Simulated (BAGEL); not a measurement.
# AlH5S (Al(H2S)H3): a chain of runs

Aim: the energy (HF/6-31+G*), then a single-point energy (CASSCF(2,2)/6-31+G*) of AlH5S (Al(H2S)H3). 

The calculation is run with BAGEL 1.2.2.

2 further runs of the same task are left out: 2 set aside as unsound or not needed.

### 1 The system as given

AlH5S: 7 atoms, total charge 0, spin state singlet. As SMILES, `[H][Al]([H])([H])<-[SH2]`. The shape comes from GFN2-xTB, which is rough for such elements, and wasn't checked as a minimum.

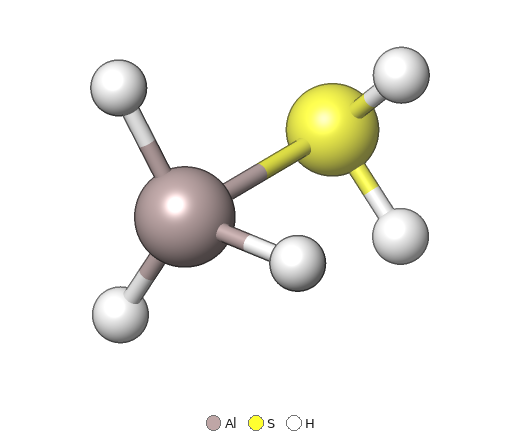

The structure, seen from a chosen angle (aluminium light grey, sulfur yellow, hydrogen white).

### 2 A single-point energy at HF/6-31+G(d) (density fitting with svp-jkfit, spherical functions) (run 1)

input.json

```json
{ "bagel": [

{
  "title": "molecule",
  "basis": "6-31+gs.json",
  "df_basis": "svp-jkfit",
  "angstrom": true,
  "geometry": [
    { "atom": "Al", "xyz": [       0.129800,      -0.221970,      -1.011590 ] },
    { "atom": "S", "xyz": [       0.151830,      -0.251940,       1.458910 ] },
    { "atom": "H", "xyz": [       0.512600,       1.030130,       1.485280 ] },
    { "atom": "H", "xyz": [      -1.145480,       0.049310,       1.476400 ] },
    { "atom": "H", "xyz": [       1.682150,      -0.187190,      -1.188640 ] },
    { "atom": "H", "xyz": [      -0.666140,       1.139260,      -1.046260 ] },
    { "atom": "H", "xyz": [      -0.664760,      -1.557600,      -1.174090 ] }
  ]
},

{
  "title": "hf"
},

{
  "title": "print",
  "file": "orbitals.molden",
  "orbitals": true
}

]}
```

The basis set 6-31+G* is read from a file made from the Basis Set Exchange's data (not shown).

Launch:

```sh
$ BAGEL_NUM_THREADS=1 BAGEL input.json > input.out
```

The program printed:

```text
* using 1 threads per process

  ===============================================================
  ===============================================================

  *** Geometry ***

  { "atom" : "Al", "xyz" : [      0.245286,     -0.419463,     -1.911628 ] },
  { "atom" : "S", "xyz" : [      0.286917,     -0.476098,      2.756940 ] },
  { "atom" : "H", "xyz" : [      0.968674,      1.946664,      2.806772 ] },
  { "atom" : "H", "xyz" : [     -2.164643,      0.093182,      2.789992 ] },
  { "atom" : "H", "xyz" : [      3.178803,     -0.353738,     -2.246204 ] },
  { "atom" : "H", "xyz" : [     -1.258822,      2.152889,     -1.977145 ] },
  { "atom" : "H", "xyz" : [     -1.256214,     -2.943437,     -2.218709 ] },

  Number of auxiliary basis functions:      346

  Since a DF basis is specified, we compute 2- and 3-index integrals:
    o Being stored without compression. Storage requirement is 0.008 GB

  Number of basis functions:       54
  Number of electrons      :       34

    * METHOD: MOLECULE                             0.09

  *** RHF ***

  === Nuclear Repulsion ===
    85.5494907682

      * DIIS with orbital gradients will be used.

  === RHF iteration (6-31+gs.json) ===
      0       -642.24100449          0.01229126           0.02
      1       -642.28728463          0.00302698           0.02
      2       -642.29036518          0.00085384           0.02
      3       -642.29065051          0.00013213           0.02
      4       -642.29065917          0.00002490           0.02
      5       -642.29065951          0.00000639           0.02
      6       -642.29065954          0.00000135           0.02
      7       -642.29065954          0.00000034           0.02
      8       -642.29065954          0.00000008           0.02
      9       -642.29065954          0.00000002           0.02
     10       -642.29065954          0.00000000           0.02
    * SCF iteration converged.

    * Permanent dipole moment:
           (    0.243320,    -0.418922,    -1.210208) a.u.

    * METHOD: HF                                   0.30

    * METHOD: PRINT                                0.00

  ===============================================================
```

Run time: 0.56 s. Hardware: 1 thread of Arm Neoverse V2, shared host.

### 3 The energy at CASSCF(2,2)/6-31+G(d) (density fitting with svp-jkfit, spherical functions, 2 states averaged) (run 2)

casscf.json

```json
{ "bagel": [

{
  "title": "molecule",
  "basis": "6-31+gs.json",
  "df_basis": "svp-jkfit",
  "angstrom": "true",
  "geometry": [
    { "atom": "Al", "xyz": [       0.129800,      -0.221970,      -1.011590 ] },
    { "atom": "S", "xyz": [       0.151830,      -0.251940,       1.458910 ] },
    { "atom": "H", "xyz": [       0.512600,       1.030130,       1.485280 ] },
    { "atom": "H", "xyz": [      -1.145480,       0.049310,       1.476400 ] },
    { "atom": "H", "xyz": [       1.682150,      -0.187190,      -1.188640 ] },
    { "atom": "H", "xyz": [      -0.666140,       1.139260,      -1.046260 ] },
    { "atom": "H", "xyz": [      -0.664760,      -1.557600,      -1.174090 ] }
  ]
},

{
  "title": "hf",
  "charge": 0
},

{
  "title": "casscf",
  "nstate": 2,
  "nact": 2,
  "nclosed": 16,
  "charge": 0,
  "active": [17, 28],
  "maxiter": 200,
  "natocc": "true"
},

{
  "title": "print",
  "file": "orbitals.molden",
  "orbitals": "true"
}

]}
```

The basis set 6-31+G* is read from a file made from the Basis Set Exchange's data (not shown).

Launch:

```sh
$ BAGEL_NUM_THREADS=1 BAGEL casscf.json > casscf.out
```

The program printed:

```text
* using 1 threads per process

  ===============================================================
  ===============================================================

  *** Geometry ***

  { "atom" : "Al", "xyz" : [      0.245286,     -0.419463,     -1.911628 ] },
  { "atom" : "S", "xyz" : [      0.286917,     -0.476098,      2.756940 ] },
  { "atom" : "H", "xyz" : [      0.968674,      1.946664,      2.806772 ] },
  { "atom" : "H", "xyz" : [     -2.164643,      0.093182,      2.789992 ] },
  { "atom" : "H", "xyz" : [      3.178803,     -0.353738,     -2.246204 ] },
  { "atom" : "H", "xyz" : [     -1.258822,      2.152889,     -1.977145 ] },
  { "atom" : "H", "xyz" : [     -1.256214,     -2.943437,     -2.218709 ] },

  Number of auxiliary basis functions:      346

  Since a DF basis is specified, we compute 2- and 3-index integrals:
    o Being stored without compression. Storage requirement is 0.008 GB

  Number of basis functions:       54
  Number of electrons      :       34

    * METHOD: MOLECULE                             0.09

  *** RHF ***

  === Nuclear Repulsion ===
    85.5494907682

      * DIIS with orbital gradients will be used.

  === RHF iteration (6-31+gs.json) ===
      0       -642.24100449          0.01229126           0.02
      1       -642.28728463          0.00302698           0.02
      2       -642.29036518          0.00085384           0.02
      3       -642.29065051          0.00013213           0.02
      4       -642.29065917          0.00002490           0.02
      5       -642.29065951          0.00000639           0.02
      6       -642.29065954          0.00000135           0.02
      7       -642.29065954          0.00000034           0.02
      8       -642.29065954          0.00000008           0.02
      9       -642.29065954          0.00000002           0.02
     10       -642.29065954          0.00000000           0.02
    * SCF iteration converged.

    * Permanent dipole moment:
           (    0.243320,    -0.418922,    -1.210208) a.u.

    * METHOD: HF                                   0.29

  ---------------------------
      CASSCF calculation
  ---------------------------

    ==== Active orbitals : =====
         Orbital 17
         Orbital 28
    ============================

    * nstate   :      2
    * nclosed  :     16
    * nact     :      2
    * nvirt    :     36
  === CASSCF iteration (6-31+gs.json) ===

    * Using the second-order algorithm

      0  0      -642.29118388     5.46e-03      0.01
      0  1      -641.85888766     0.00e+00      0.01

      1  0      -642.28808962     9.69e-04      0.19
      1  1      -641.87390331     0.00e+00      0.19

      2  0      -642.28581628     3.08e-03      0.13
      2  1      -641.98190317     0.00e+00      0.13

      3  0      -642.28425291     1.09e-03      0.12
      3  1      -642.02050861     0.00e+00      0.12

      4  0      -642.28473213     3.04e-05      0.12
      4  1      -642.02088511     0.00e+00      0.12

      5  0      -642.28473374     3.73e-06      0.12
      5  1      -642.02088448     0.00e+00      0.12

      6  0      -642.28473443     6.44e-07      0.11
      6  1      -642.02088380     0.00e+00      0.11

      7  0      -642.28473454     1.11e-07      0.11
      7  1      -642.02088369     0.00e+00      0.11

      8  0      -642.28473456     1.92e-08      0.11
      8  1      -642.02088367     0.00e+00      0.11

      9  0      -642.28473456     3.29e-09      0.10
      9  1      -642.02088367     0.00e+00      0.10

    * Second-order optimization converged. *

     guess   0:   closed 1.                   open ..
     guess   1:   closed ..                   open 11

  === FCI iteration ===

      0  0      -642.28468710     2.97e-03      0.00
      0  1      -642.02088365     4.47e-05      0.00

      1  0 *    -642.28473456     2.14e-15      0.00
      1  1 *    -642.02088367     1.28e-16      0.00

     * ci vector, state   0, <S^2> = 0.0000
       2.     0.9996948342

     * ci vector, state   1, <S^2> = 0.0000
       ab    -0.7069136215
       ba    -0.7069136215

    * METHOD: CASSCF                               1.17

    * METHOD: PRINT                                0.00

  ===============================================================
```

Run time: 1.7 s. Hardware: 1 thread of Arm Neoverse V2, shared host.

### 4 Outcome

| quantity | value |
| --- | --- |
| run 1, HF/6-31+G*: total energy | -642.29066 Eh |
| run 1, HF/6-31+G*: dipole moment | 3.31 D |
| run 1, HF/6-31+G*: HOMO energy | -11.03 eV |
| run 1, HF/6-31+G*: LUMO energy | 1.24 eV |
| run 1, HF/6-31+G*: HOMO–LUMO gap | 12.27 eV |
| run 2, CASSCF(2,2)/6-31+G*: energy of the lowest of 2 roots | -642.28473 Eh |
| run 2, CASSCF(2,2)/6-31+G*: lowest excitation energy within this active space | 7.18 eV |

The orbitals (run 2, CASSCF(2,2)/6-31+G*) are averaged over several states, so each root lies above its own optimum (it can stand above Hartree-Fock), and forces and dipoles share that bias.
